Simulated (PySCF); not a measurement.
# C3H3N (Z-propargylimine) at 5 levels

We compute a comparison of 5 runs (HF/3-21G, HF/aug-cc-pVDZ, B3LYP/6-31G*, PBE/cc-pVDZ, TPSSh/aug-cc-pVDZ) of C3H3N (Z-propargylimine). Input form: a Python script.

The calculation is run with PySCF 2.14.0.

## (1) The structure to begin with

C3H3N has 7 atoms, charge 0, and is taken as a singlet. SMILES: `[H]/N=C\C#C`. The shape is that of a PBE0-D4/def2-TZVP optimisation.

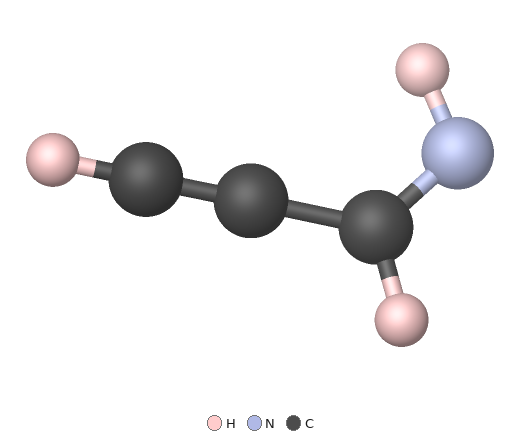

Viewed from a chosen angle; hydrogen pink, nitrogen light blue, carbon dark grey.

## (2) Energy and forces at HF/3-21G (run 1)

The input, run.py:

```python
# Z-propargylimine
from pyscf import gto, scf

mol = gto.Mole()
mol.atom = '''
H      0.081220    -3.631354     0.523057
N      1.080678    -2.673736     1.867900
C      0.983432    -0.312372     1.463177
C     -0.322482     0.900039    -0.568845
C     -1.414214     1.936818    -2.270222
H      1.977542     0.939345     2.767750
H     -2.386157     2.841260    -3.782797
'''
mol.basis = '3-21g'
mol.max_memory = 1860
mol.spin = 0
mol.verbose = 4
mol.unit = 'bohr'
mol.build()

mf = scf.RHF(mol)
mf.conv_tol = 1e-10
mf.kernel()
if not mf.converged:
    mf = mf.newton().run(mf.mo_coeff, mf.mo_occ)

energy = mf.e_tot
print(f'total energy: {energy:.8f} hartree')
grad = mf.nuc_grad_method().kernel()
dip = mf.dip_moment()
pop, q = mf.mulliken_pop()
```

Started as:

```sh
$ OMP_NUM_THREADS=1 python run.py
```

Output:

```text
PySCF version 2.14.0

[... 67 lines left out ...]
converged SCF energy = -168.749519263817
total energy: -168.74951926 hartree
[... 13 lines left out ...]
Dipole moment(X, Y, Z, Debye): -1.14762,  1.29075, -1.81079
[... 11 lines left out ...]
pop of  1 N 3pz           0.76344
pop of  2 C 1s            1.98723
pop of  2 C 2s            0.41330
pop of  2 C 3s            0.74691
pop of  2 C 2px           0.45601
pop of  2 C 2py           0.63149
pop of  2 C 2pz           0.51548
pop of  2 C 3px           0.48934
pop of  2 C 3py           0.18731
pop of  2 C 3pz           0.39966
pop of  3 C 1s            1.98701
pop of  3 C 2s            0.43195
pop of  3 C 3s            0.57398
pop of  3 C 2px           0.51044
pop of  3 C 2py           0.50157
pop of  3 C 2pz           0.58441
pop of  3 C 3px           0.53788
pop of  3 C 3py           0.55172
pop of  3 C 3pz           0.49788
pop of  4 C 1s            1.98701
pop of  4 C 2s            0.42379
pop of  4 C 3s            0.70308
pop of  4 C 2px           0.48843
pop of  4 C 2py           0.49294
pop of  4 C 2pz           0.56853
pop of  4 C 3px           0.54631
pop of  4 C 3py           0.57043
pop of  4 C 3pz           0.57052
pop of  5 H 1s            0.47049
pop of  5 H 2s            0.26408
pop of  6 H 1s            0.44916
pop of  6 H 2s            0.19199
 ** Mulliken atomic charges  **
charge of    0H =      0.30066
charge of    1N =     -0.57033
charge of    2C =      0.17326
charge of    3C =     -0.17682
charge of    4C =     -0.35103
charge of    5H =      0.26543
charge of    6H =      0.35885
```

Run time: 1.7 s. Hardware: 1 thread of Arm Neoverse N1, shared host; peak memory 0.12 GiB.

## (3) Energy and gradient at HF/aug-cc-pVDZ (run 2)

The input, run.py:

```python
# Z-propargylimine
import pyscf.grad
from pyscf import gto, scf

mol = gto.M(
    atom='''
H        0.042980      -1.921630       0.276790
N        0.571870      -1.414880       0.988450
C        0.520410      -0.165300       0.774280
C       -0.170650       0.476280      -0.301020
C       -0.748370       1.024920      -1.201350
H        1.046470       0.497080       1.464630
H       -1.262700       1.503530      -2.001770
''',
    verbose=4,
    charge=0,
    max_memory=1860,
    basis='aug-cc-pvdz',
)

myscf = scf.RHF(mol)
myscf.conv_tol = 1e-10
myscf.kernel()
if not myscf.converged:
    myscf = myscf.newton().run(myscf.mo_coeff, myscf.mo_occ)

e_final = myscf.e_tot
print('Final energy', e_final)
grad = myscf.Gradients().kernel()
myscf.analyze()
```

Started as:

```sh
$ OMP_NUM_THREADS=1 python run.py
```

Output:

```text
PySCF version 2.14.0

[... 86 lines left out ...]
Two-electron Energy =                  147.330796403568144
[... 12 lines left out ...]
MO #9   energy= -0.708969665743368 occ= 2
[... 10 lines left out ...]
MO #20  energy= 0.0979950456816936 occ= 0
[... 10 lines left out ...]
MO #31  energy= 0.216612181793174  occ= 0
[... 10 lines left out ...]
MO #42  energy= 0.427664992309346  occ= 0
[... 10 lines left out ...]
MO #53  energy= 0.632884563824992  occ= 0
[... 10 lines left out ...]
MO #64  energy= 0.84665453891445   occ= 0
[... 10 lines left out ...]
MO #75  energy= 1.22868011598335   occ= 0
[... 10 lines left out ...]
MO #86  energy= 1.64023969356589   occ= 0
[... 10 lines left out ...]
MO #97  energy= 2.03191465459994   occ= 0
[... 10 lines left out ...]
MO #108 energy= 2.63707062461192   occ= 0
[... 10 lines left out ...]
MO #119 energy= 4.13119834247381   occ= 0
[... 90 lines left out ...]
pop of  4 C 4px           0.00046
pop of  4 C 4py           0.00061
pop of  4 C 4pz           0.00085
pop of  4 C 3dxy          0.00090
pop of  4 C 3dyz          0.00175
pop of  4 C 3dz^2         0.00161
pop of  4 C 3dxz          0.00191
pop of  4 C 3dx2-y2       0.00074
pop of  4 C 4dxy          0.00031
pop of  4 C 4dyz          0.00062
pop of  4 C 4dz^2         0.00048
pop of  4 C 4dxz          0.00067
pop of  4 C 4dx2-y2       0.00022
pop of  5 H 1s            0.86584
pop of  5 H 2s            0.00595
pop of  5 H 3s            0.00356
pop of  5 H 2px           0.00089
pop of  5 H 2py           0.00189
pop of  5 H 2pz           0.00177
pop of  5 H 3px           0.00027
pop of  5 H 3py           0.00198
pop of  5 H 3pz           0.00051
pop of  6 H 1s            0.81065
pop of  6 H 2s            0.00671
pop of  6 H 3s            0.00340
pop of  6 H 2px           0.00082
pop of  6 H 2py           0.00072
pop of  6 H 2pz           0.00172
pop of  6 H 3px           0.00027
pop of  6 H 3py           0.00022
pop of  6 H 3pz           0.00058
 ** Mulliken atomic charges  **
charge of    0H =      0.21406
charge of    1N =     -0.37827
charge of    2C =      0.10539
charge of    3C =     -0.07442
charge of    4C =     -0.15900
charge of    5H =      0.11735
charge of    6H =      0.17489
Dipole moment(X, Y, Z, Debye): -0.99604,  1.47709, -1.61141
```

It took 18 s on 1 thread of Arm Neoverse N1, shared host; peak memory 0.31 GiB.

Runs 3 to 4 aren't shown in full; the table further down has their settings and results.

## (4) Energy and forces at TPSSh/aug-cc-pVDZ (run 5)

The input, run.py:

```python
# Z-propargylimine
import pyscf.grad
from pyscf import gto, dft

mol = gto.M(
    atom='''
H        0.042980      -1.921630       0.276790
N        0.571870      -1.414880       0.988450
C        0.520410      -0.165300       0.774280
C       -0.170650       0.476280      -0.301020
C       -0.748370       1.024920      -1.201350
H        1.046470       0.497080       1.464630
H       -1.262700       1.503530      -2.001770
''',
    verbose=4,
    max_memory=1860,
    basis='aug-cc-pvdz',
)

mf = dft.RKS(mol, xc='tpssh')
mf.conv_tol = 1e-10
mf.grids.level = 5
mf.kernel()
if not mf.converged:
    mf = mf.newton().run(mf.mo_coeff, mf.mo_occ)

e_final = mf.e_tot
print(f'total energy: {e_final:.8f} hartree')
grad = mf.Gradients().kernel()
dip = mf.dip_moment()
pop, q = mf.mulliken_pop()
```

Started as:

```sh
$ OMP_NUM_THREADS=1 python run.py
```

Output:

```text
PySCF version 2.14.0

[... 76 lines left out ...]
converged SCF energy = -170.806609628163
total energy: -170.80660963 hartree
[... 14 lines left out ...]
Dipole moment(X, Y, Z, Debye): -0.96041,  1.34674, -1.54512
[... 88 lines left out ...]
pop of  4 C 3pz          -0.27611
pop of  4 C 4px           0.03454
pop of  4 C 4py           0.03158
pop of  4 C 4pz           0.05414
pop of  4 C 3dxy          0.00404
pop of  4 C 3dyz          0.00606
pop of  4 C 3dz^2         0.00974
pop of  4 C 3dxz          0.00603
pop of  4 C 3dx2-y2       0.00514
pop of  4 C 4dxy          0.00243
pop of  4 C 4dyz          0.00914
pop of  4 C 4dz^2        -0.00717
pop of  4 C 4dxz         -0.00350
pop of  4 C 4dx2-y2      -0.00338
pop of  5 H 1s            0.78666
pop of  5 H 2s            0.52705
pop of  5 H 3s            0.01583
pop of  5 H 2px           0.00765
pop of  5 H 2py           0.00745
pop of  5 H 2pz           0.00955
pop of  5 H 3px          -0.00241
pop of  5 H 3py           0.00089
pop of  5 H 3pz          -0.00411
pop of  6 H 1s            0.75925
pop of  6 H 2s            0.86230
pop of  6 H 3s           -0.01883
pop of  6 H 2px           0.00950
pop of  6 H 2py           0.00943
pop of  6 H 2pz           0.01352
pop of  6 H 3px          -0.00849
pop of  6 H 3py          -0.00834
pop of  6 H 3pz          -0.01687
 ** Mulliken atomic charges  **
charge of    0H =     -0.01733
charge of    1N =     -0.34755
charge of    2C =      0.58341
charge of    3C =     -0.15715
charge of    4C =      0.88866
charge of    5H =     -0.34857
charge of    6H =     -0.60147
```

Run time: 1.9 min. Hardware: 1 thread of Arm Neoverse N1, shared host; peak memory 1.2 GiB.

## (5) The series

| run | level | Cartesian functions | integration grid | energy (Eh) | dipole moment (D) | HOMO energy (eV) | LUMO energy (eV) | wall time |
| --- | --- | --- | --- | --- | --- | --- | --- | --- |
| 1 | HF/3-21G | no | – | -168.749519 | 2.50 | -10.62 | 2.98 | 1.7 s |
| 2 | HF/aug-cc-pVDZ | no | – | -169.728838 | 2.40 | -10.76 | 0.87 | 18 s |
| 3 | B3LYP/6-31G* (Cartesian functions) | yes | 5 | -170.772703 | 2.32 | -7.55 | -1.34 | 24 s |
| 4 | PBE/cc-pVDZ | no | 5 | -170.568134 | 1.96 | -6.29 | -2.26 | 28 s |
| 5 | TPSSh/aug-cc-pVDZ | no | 5 | -170.806610 | 2.26 | -7.36 | -2.06 | 1.9 min |

## (6) Summary of results

| quantity | value |
| --- | --- |
| run 5: total energy | -170.80661 Eh |
| run 5: dipole moment | 2.26 D |
| run 5: HOMO energy | -7.36 eV |
| run 5: LUMO energy | -2.06 eV |
| run 5: HOMO–LUMO gap | 5.30 eV |
| run 5: largest force on an atom | 1.427 eV/Å |

What this shows: The dipole moment runs from 1.96 D (PBE/cc-pVDZ) to 2.50 D (HF/3-21G). Basis or surroundings differ between these two runs. The HOMO–LUMO gap runs from 4.03 eV (PBE/cc-pVDZ) to 13.60 eV (HF/3-21G). Totals of different functionals can't be ranked against each other. All runs together took 3.1 min, the longest 1.9 min.
